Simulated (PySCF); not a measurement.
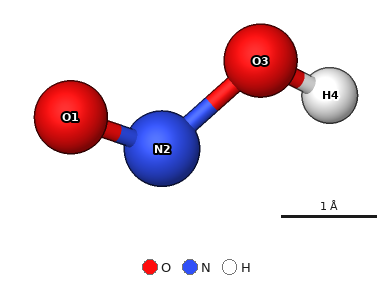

*The structure as given in the input (ball-and-stick view, seen at a tilt; atoms are numbered from 1 in the order of the input).*

Bond lengths as drawn: H–O 0.97 Å and N–O 1.18 to 1.39 Å.

## NHO2: geometry relaxation

NHO2 (nitrous acid), SMILES O=NO, computed with B3LYP/def2-TZVP, RKS (PySCF 2.14.0).

The geometry comes from this level: GFN2-xTB symmetrised. Figures and captions count atoms from 1; the log counts them from 0 in places.

**The program's output**
```
#|     Arguments passed to driver run_optimizer():      |#
customengine              <pyscf.geomopt.geometric_solver.PySCFEngine object>
maxiter                   80
----------------------------------------------------------
Custom engine selected.
Bonds will be generated from interatomic distances less than 1.20 times sum of covalent radii
12 internal coordinates being used (instead of 12 Cartesians)
Internal coordinate system (atoms numbered from 1):
Distance 1-2
Distance 2-3
Distance 3-4
Angle 1-2-3
Angle 2-3-4
Dihedral 1-2-3-4
Translation-X 1-4
Translation-Y 1-4
Translation-Z 1-4
Rotation-A 1-4
Rotation-B 1-4
Rotation-C 1-4
<class 'geometric.internal.Distance'> : 3
<class 'geometric.internal.Angle'> : 2
<class 'geometric.internal.Dihedral'> : 1
<class 'geometric.internal.TranslationX'> : 1
<class 'geometric.internal.TranslationY'> : 1
<class 'geometric.internal.TranslationZ'> : 1
<class 'geometric.internal.RotationA'> : 1
<class 'geometric.internal.RotationB'> : 1
<class 'geometric.internal.RotationC'> : 1
> ===== Optimization Info: ====
> Job type: Energy minimization
> Maximum number of optimization cycles: 80
> Initial / maximum trust radius (Angstrom): 0.100 / 0.300
> Convergence Criteria:
> Will converge when all 5 criteria are reached:
>  |Delta-E| < 1.00e-06
>  RMS-Grad  < 3.00e-04
>  Max-Grad  < 4.50e-04
>  RMS-Disp  < 1.20e-03
>  Max-Disp  < 1.80e-03
> === End Optimization Info ===

Geometry optimization cycle 1
Cartesian coordinates (Angstrom)
 Atom        New coordinates             dX        dY        dZ
   O   0.314912   0.012250   1.056213   -0.000000 -0.000000  0.000000
   N   0.209522  -0.444860  -0.027817    0.000000  0.000000  0.000000
   O  -0.467058   0.382470  -0.920457    0.000000  0.000000  0.000000
   H  -0.496518  -0.083620  -1.768327    0.000000  0.000000  0.000000

WARN: Mole.unit (angstrom) is changed to Bohr

converged SCF energy = -205.794077850457
--------------- RKS_Scanner gradients ---------------
         x                y                z
0 O     0.0080515142    -0.0006071174     0.0255357852
1 N    -0.0119233738     0.0137983732    -0.0170149319
2 O     0.0077025377    -0.0196804164    -0.0063891193
3 H    -0.0038314240     0.0064878213    -0.0021335501
----------------------------------------------
cycle 1: E = -205.79407785  dE = -205.794  norm(grad) = 0.0434527
Step    0 : Gradient = 2.173e-02/2.678e-02 (rms/max) Energy = -205.7940778505
Hessian Eigenvalues: 2.30000e-02 5.00000e-02 5.00000e-02 ... 4.68873e-01 5.37912e-01 1.14880e+00

Geometry optimization cycle 2
Cartesian coordinates (Angstrom)
 Atom        New coordinates             dX        dY        dZ
   O   0.290139   0.030761   1.004266   -0.024773  0.018511 -0.051947
   N   0.218183  -0.475431  -0.048285    0.008661 -0.030571 -0.020468
   O  -0.468091   0.402498  -0.891322   -0.001033  0.020028  0.029135
   H  -0.479341  -0.091531  -1.724971    0.017177 -0.007911  0.043356
converged SCF energy = -205.794011459776
--------------- RKS_Scanner gradients ---------------
         x                y                z
0 O    -0.0092864841     0.0131947854    -0.0093011023
1 N     0.0031581306    -0.0155503845    -0.0146653685
2 O     0.0034631113     0.0049373593     0.0193659382
3 H     0.0026663600    -0.0025830167     0.0046007821
----------------------------------------------
cycle 2: E = -205.79401146  dE = 6.63907e-05  norm(grad) = 0.0354975
Step    1 : Displace = 4.629e-02/6.047e-02 (rms/max) Trust = 1.000e-01 (=) Grad = 1.775e-02/2.161e-02 (rms/max) E (change) = -205.7940114598 (+6.639e-05) Quality = -0.028
Hessian Eigenvalues: 2.30000e-02 5.00000e-02 5.00000e-02 ... 5.36365e-01 6.40793e-01 1.11301e+00

Geometry optimization cycle 3
Cartesian coordinates (Angstrom)
 Atom        New coordinates             dX        dY        dZ
   O   0.304838   0.015769   1.028510    0.014699 -0.014992  0.024244
   N   0.212846  -0.457774  -0.037383   -0.005337  0.017657  0.010902
   O  -0.474525   0.404143  -0.909882   -0.006435  0.001645 -0.018560
   H  -0.482278  -0.095829  -1.741556   -0.002936 -0.004298 -0.016586
converged SCF energy = -205.795563425277
--------------- RKS_Scanner gradients ---------------
         x                y                z
0 O    -0.0005458069     0.0034923456     0.0038214130
1 N    -0.0027550559    -0.0005828064    -0.0099989947
2 O     0.0027819919    -0.0021579471     0.0056897823
3 H     0.0005188930    -0.0007529947     0.0004857315
----------------------------------------------
cycle 3: E = -205.795563425  dE = -0.00155197  norm(grad) = 0.013448
Step    2 : Displace = 2.334e-02/3.216e-02 (rms/max) Trust = 2.315e-02 (-) Grad = 6.724e-03/1.039e-02 (rms/max) E (change) = -205.7955634253 (-1.552e-03) Quality = 0.997
Hessian Eigenvalues: 2.30000e-02 5.00000e-02 5.00000e-02 ... 5.32307e-01 5.92722e-01 1.16120e+00

Geometry optimization cycle 4
Cartesian coordinates (Angstrom)
 Atom        New coordinates             dX        dY        dZ
   O   0.306867   0.013878   1.032468    0.002028 -0.001890  0.003958
   N   0.214683  -0.457402  -0.030876    0.001837  0.000373  0.006507
   O  -0.476294   0.404775  -0.914960   -0.001769  0.000631 -0.005078
   H  -0.484370  -0.094876  -1.746837   -0.002092  0.000953 -0.005280
converged SCF energy = -205.795699574524
--------------- RKS_Scanner gradients ---------------
         x                y                z
0 O     0.0003073702     0.0009056473     0.0024748942
1 N    -0.0022587263     0.0016770272    -0.0047406739
2 O     0.0020333812    -0.0025676771     0.0025517782
3 H    -0.0000820339    -0.0000164497    -0.0002881688
----------------------------------------------
cycle 4: E = -205.795699575  dE = -0.000136149  norm(grad) = 0.00739981
Step    3 : Displace = 5.737e-03/6.707e-03 (rms/max) Trust = 3.273e-02 (+) Grad = 3.700e-03/5.513e-03 (rms/max) E (change) = -205.7956995745 (-1.361e-04) Quality = 1.406
Hessian Eigenvalues: 2.30003e-02 4.99995e-02 5.00000e-02 ... 5.32590e-01 6.86453e-01 1.13391e+00

Geometry optimization cycle 5
Cartesian coordinates (Angstrom)
 Atom        New coordinates             dX        dY        dZ
   O   0.307944   0.012504   1.033918    0.001078 -0.001375  0.001450
   N   0.216694  -0.458634  -0.025968    0.002011 -0.001232  0.004908
   O  -0.479177   0.407972  -0.919282   -0.002883  0.003197 -0.004322
   H  -0.484574  -0.095341  -1.748688   -0.000204 -0.000466 -0.001852
converged SCF energy = -205.795758242649
--------------- RKS_Scanner gradients ---------------
         x                y                z
0 O     0.0003500382    -0.0005281242     0.0002920330
1 N    -0.0009032833     0.0016099299    -0.0003750244
2 O     0.0006720114    -0.0011899901     0.0003043370
3 H    -0.0001187144     0.0001066502    -0.0002236241
----------------------------------------------
cycle 5: E = -205.795758243  dE = -5.86681e-05  norm(grad) = 0.00246393
Step    4 : Displace = 4.348e-03/6.112e-03 (rms/max) Trust = 4.629e-02 (+) Grad = 1.232e-03/1.884e-03 (rms/max) E (change) = -205.7957582426 (-5.867e-05) Quality = 1.200
Hessian Eigenvalues: 2.30007e-02 4.99977e-02 5.00000e-02 ... 5.33656e-01 7.20593e-01 1.12820e+00

Geometry optimization cycle 6
Cartesian coordinates (Angstrom)
 Atom        New coordinates             dX        dY        dZ
   O   0.307661   0.012796   1.033837   -0.000283  0.000292 -0.000081
   N   0.217736  -0.459975  -0.024795    0.001041 -0.001340  0.001172
   O  -0.479891   0.409079  -0.920134   -0.000714  0.001107 -0.000851
   H  -0.484622  -0.095300  -1.748783   -0.000048  0.000041 -0.000095
converged SCF energy = -205.795764680945
--------------- RKS_Scanner gradients ---------------
         x                y                z
0 O     0.0000968979    -0.0002328843    -0.0000529981
1 N    -0.0001630711     0.0004493800     0.0001763431
2 O     0.0001190106    -0.0002782237    -0.0000588232
3 H    -0.0000526548     0.0000601474    -0.0000667627
----------------------------------------------
cycle 6: E = -205.795764681  dE = -6.4383e-06  norm(grad) = 0.000657225
Step    5 : Displace = 1.311e-03/2.062e-03 (rms/max) Trust = 6.547e-02 (+) Grad = 3.286e-04/5.095e-04 (rms/max) E (change) = -205.7957646809 (-6.438e-06) Quality = 1.167
Hessian Eigenvalues: 2.30040e-02 4.99869e-02 5.00000e-02 ... 5.32141e-01 6.27402e-01 1.13060e+00

Geometry optimization cycle 7
Cartesian coordinates (Angstrom)
 Atom        New coordinates             dX        dY        dZ
   O   0.307510   0.012990   1.033693   -0.000151  0.000194 -0.000144
   N   0.217834  -0.460304  -0.024759    0.000099 -0.000330  0.000037
   O  -0.480037   0.409346  -0.920119   -0.000147  0.000267  0.000014
   H  -0.484433  -0.095346  -1.748570    0.000189 -0.000045  0.000213
converged SCF energy = -205.795765012857
--------------- RKS_Scanner gradients ---------------
         x                y                z
0 O     0.0000117805    -0.0000290992    -0.0000157837
1 N    -0.0000046826     0.0000350134     0.0000421903
2 O    -0.0000025174    -0.0000146569    -0.0000226948
3 H    -0.0000043761     0.0000071510    -0.0000059419
----------------------------------------------
cycle 7: E = -205.795765013  dE = -3.31912e-07  norm(grad) = 7.14448e-05
```

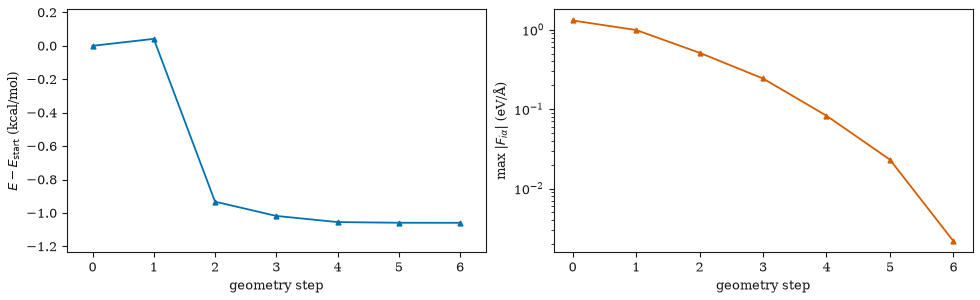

*Progress of the relaxation, step by step (steps are counted from 0).*

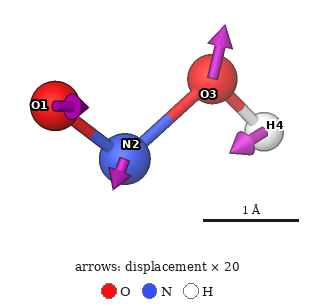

*The starting structure with the displacements as pink arrows, magnified 20 times (ball-and-stick view, seen at a tilt). The two geometries are laid on each other by the best rigid fit.*

After 6 geometry steps the energy has fallen by 1.06 kcal/mol. Largest force component: 1.3 eV/Å at the start, 0.0022 eV/Å at the end. The atom that moves furthest after the best rigid fit is O3 (0.030 Å). Largest moves by element: O 0.030 Å, H 0.026 Å, N 0.018 Å. Among the contacts that change: N2–O3 1.392 → 1.430 Å, O1–N2 1.181 → 1.163 Å. Among the angles that change: N2–O3–H4 106.9° → 102.7°, O1–N2–O3 113.7° → 111.1°. (Atoms are counted from 1 in the order of the input.)

```
Step    6 : Displace = 2.998e-04/3.785e-04 (rms/max) Trust = 9.258e-02 (+) Grad = 3.572e-05/5.503e-05 (rms/max) E (change) = -205.7957650129 (-3.319e-07) Quality = 1.066
Hessian Eigenvalues: 2.30040e-02 4.99869e-02 5.00000e-02 ... 5.32141e-01 6.27402e-01 1.13060e+00
Converged! =D

converged: True
O           0.30750985        0.01298984        1.03369275
N           0.21783443       -0.46030444       -0.02475863
O          -0.48003736        0.40934587       -0.92011917
H          -0.48443329       -0.09534590       -1.74856960
converged SCF energy = -205.795765012868
Final energy -205.7957650128678
Mode                                 0                   1                   2
Irrep
Freq [cm^-1]                      585.3689            617.6413            821.7433
Reduced mass [au]                   1.1635             11.3318              5.6513
Force const [Dyne/A]                0.2349              2.5470              2.2484
Char temp [K]                     842.2156            888.6483           1182.3057
Normal mode                   x     y     z       x     y     z       x     y     z
       0   O                -0.04 -0.02  0.01   -0.06  0.06 -0.09   -0.04  0.06 -0.06
       1   N                 0.06  0.03 -0.02   -0.02 -0.02 -0.09    0.11 -0.17  0.08
       2   O                 0.04  0.02 -0.01    0.08 -0.06  0.17   -0.04  0.07 -0.01
       3   H                -0.80 -0.39  0.24   -0.06  0.14  0.04   -0.17  0.27 -0.13
Mode                                 3                   4                   5
Irrep
Freq [cm^-1]                     1295.8024           1781.6505           3735.9958
Reduced mass [au]                   1.2708             11.5366              1.0670
Force const [Dyne/A]                1.2572             21.5761              8.7744
Char temp [K]                    1864.3711           2563.3983           5375.2662
Normal mode                   x     y     z       x     y     z       x     y     z
       0   O                -0.02 -0.00 -0.07    0.01  0.07  0.15    0.00  0.00  0.00
       1   N                 0.02 -0.03  0.02    0.00 -0.11 -0.16    0.00 -0.00 -0.00
       2   O                -0.02  0.07  0.03   -0.02  0.03 -0.01   -0.00 -0.03 -0.05
       3   H                 0.44 -0.62  0.45    0.07 -0.11  0.06    0.01  0.50  0.83
temperature 298.1500 [K]
pressure 101325.00 [Pa]
Rotational constants [GHz] 94.71054 12.58646 11.11001
Symmetry number 1
Zero-point energy (ZPE) 0.02013 [Eh]   52864.189 [J/mol]
                           tot       elec      trans        rot        vib
Entropy [J/mol/K]       248.147      0.000    156.767     86.705      4.675
Cv [J/mol/K]             36.870      0.000     12.472     12.472     11.926
Cp [J/mol/K]             45.184      0.000     20.786     12.472     11.926
Internal energy [J/mol]                      3718.434   3718.434  53924.721
Internal energy [Eh]   -205.77239  -205.79577
Enthalpy [J/mol]                             6197.391   3718.434  53924.721
Enthalpy [Eh]          -205.77145
Gibbs free energy [J/mol]                  -40542.726 -22132.570  52530.760
Gibbs free energy [Eh] -205.79963
```

**Trajectory as extended XYZ (Å, eV, eV/Å), 7 frames, from step=0 to step=6**
```
4
Properties=species:S:1:pos:R:3:forces:R:3 step=0 energy=-5599.94214
O     0.3149    0.0123    1.0562   -0.4140   0.0312  -1.3131
N     0.2095   -0.4449   -0.0278    0.6131  -0.7095   0.8749
O    -0.4671    0.3825   -0.9205   -0.3961   1.0120   0.3285
H    -0.4965   -0.0836   -1.7683    0.1970  -0.3336   0.1097
4
Properties=species:S:1:pos:R:3:forces:R:3 step=1 energy=-5599.94033
O     0.2901    0.0308    1.0043    0.4775  -0.6785   0.4783
N     0.2182   -0.4754   -0.0483   -0.1624   0.7996   0.7541
O    -0.4681    0.4025   -0.8913   -0.1781  -0.2539  -0.9958
H    -0.4793   -0.0915   -1.7250   -0.1371   0.1328  -0.2366
4
Properties=species:S:1:pos:R:3:forces:R:3 step=2 energy=-5599.98256
O     0.3048    0.0158    1.0285    0.0281  -0.1796  -0.1965
N     0.2128   -0.4578   -0.0374    0.1417   0.0300   0.5142
O    -0.4745    0.4041   -0.9099   -0.1431   0.1110  -0.2926
H    -0.4823   -0.0958   -1.7416   -0.0267   0.0387  -0.0250
4
Properties=species:S:1:pos:R:3:forces:R:3 step=3 energy=-5599.98627
O     0.3069    0.0139    1.0325   -0.0158  -0.0466  -0.1273
N     0.2147   -0.4574   -0.0309    0.1161  -0.0862   0.2438
O    -0.4763    0.4048   -0.9150   -0.1046   0.1320  -0.1312
H    -0.4844   -0.0949   -1.7468    0.0042   0.0008   0.0148
4
Properties=species:S:1:pos:R:3:forces:R:3 step=4 energy=-5599.98787
O     0.3079    0.0125    1.0339   -0.0180   0.0272  -0.0150
N     0.2167   -0.4586   -0.0260    0.0464  -0.0828   0.0193
O    -0.4792    0.4080   -0.9193   -0.0346   0.0612  -0.0157
H    -0.4846   -0.0953   -1.7487    0.0061  -0.0055   0.0115
4
Properties=species:S:1:pos:R:3:forces:R:3 step=5 energy=-5599.98804
O     0.3077    0.0128    1.0338   -0.0050   0.0120   0.0027
N     0.2177   -0.4600   -0.0248    0.0084  -0.0231  -0.0091
O    -0.4799    0.4091   -0.9201   -0.0061   0.0143   0.0030
H    -0.4846   -0.0953   -1.7488    0.0027  -0.0031   0.0034
4
Properties=species:S:1:pos:R:3:forces:R:3 step=6 energy=-5599.98805
O     0.3075    0.0130    1.0337   -0.0006   0.0015   0.0008
N     0.2178   -0.4603   -0.0248    0.0002  -0.0018  -0.0022
O    -0.4800    0.4093   -0.9201    0.0001   0.0008   0.0012
H    -0.4844   -0.0953   -1.7486    0.0002  -0.0004   0.0003
```

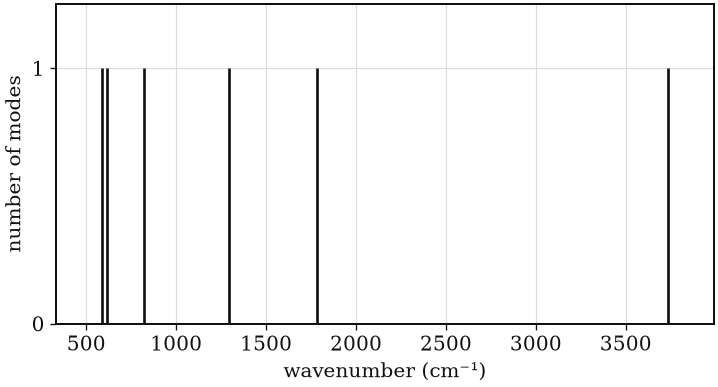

*Harmonic vibrational wavenumbers from the force constants; neighbouring modes closer than 14 cm⁻¹ are counted in one stick.*

6 modes from 585 to 3736 cm⁻¹, none imaginary.

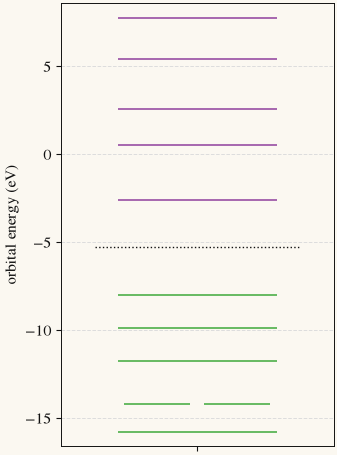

*Orbital energies near the frontier; the dotted line parts filled from empty levels, and levels within 0.02 eV of each other stand side by side.*

Highest filled −7.99 eV, lowest empty −2.59 eV, 5.40 eV apart.

This output came from the following input.

**Input file (run.py)**
```python
# nitrous acid
from pyscf import gto, dft, symm
from pyscf.hessian import thermo
from pyscf.geomopt.geometric_solver import kernel as optimise

system = gto.Mole()
system.atom = 'mol.xyz'
system.basis = 'def2-tzvp'
system.max_memory = 1860
system.verbose = 3
system.spin = 0
system.build()

mf = dft.RKS(system)
mf.xc = 'b3lyp'
mf.conv_tol = 1e-10
mf.grids.level = 4
converged, mol_eq = optimise(mf, maxsteps=80)
print('converged:', converged)
print(mol_eq.tostring())

mf.reset(mol_eq)
system = mol_eq
mf.kernel()
e_final = mf.e_tot
print('Final energy', e_final)
hess = mf.Hessian().kernel()
modes = thermo.harmonic_analysis(system, hess)
thermo.dump_normal_mode(system, modes)
symm.geom.TOLERANCE = 1e-3  # for the symmetry number
th = thermo.thermo(mf, modes['freq_au'], 298.15, 101325)
thermo.dump_thermo(system, th)
```

**File mol.xyz**
```
4

O      0.314912     0.012250     1.056213
N      0.209522    -0.444860    -0.027817
O     -0.467058     0.382470    -0.920457
H     -0.496518    -0.083620    -1.768327
```

Launch command:
```bash
OMP_NUM_THREADS=1 python run.py
```

**Results in brief**

- outcome: converged
- total energy: −205.795765 hartree
- basis functions: 99
- HOMO: −7.99 eV
- LUMO: −2.59 eV
- zero-point energy: 0.020135 hartree
- dipole moment: 2.06 D
- wavenumbers, lowest and highest: 585 and 3736 cm⁻¹
- hardware: 1 thread of Intel Xeon (Granite Rapids), 64 GiB of memory available, shared host
- wall time: 2.2 min
- peak memory: 1.4 GiB
